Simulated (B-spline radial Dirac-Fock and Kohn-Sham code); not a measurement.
Neutral Og. Method: Dirac partial waves in the static Dirac–Fock field with Furness–McCarthy exchange, no polarisation or absorption (computed with a B-spline radial atomic code).

Predict the main features of the following plot. Differential cross section for elastic electron scattering against angle at 2.34 keV and 35.6 keV, computed at the marked angles.

At 2.34 keV the cross section is 329 bohr²/sr at 0°, 0.065 at 90° and 0.78 at 180°, with minima near 60°, 100° and 150°; the integral is 9.58 bohr². At 35.6 keV the cross section is 798 bohr²/sr at 0°, 0.0015 at 90° and 0.0030 at 180°, with a minimum near 100°; the integral is 2.36 bohr².

The computed plot:

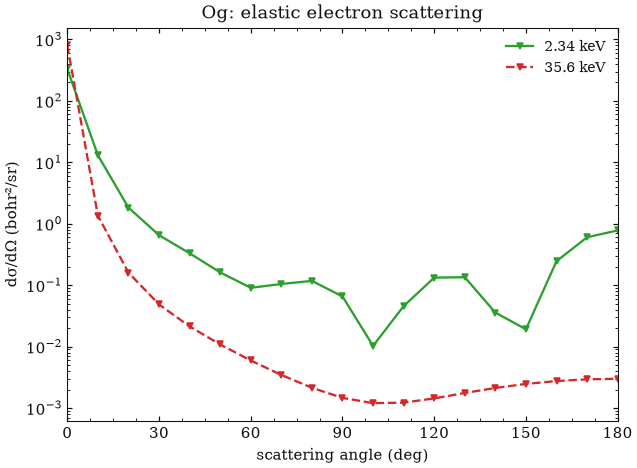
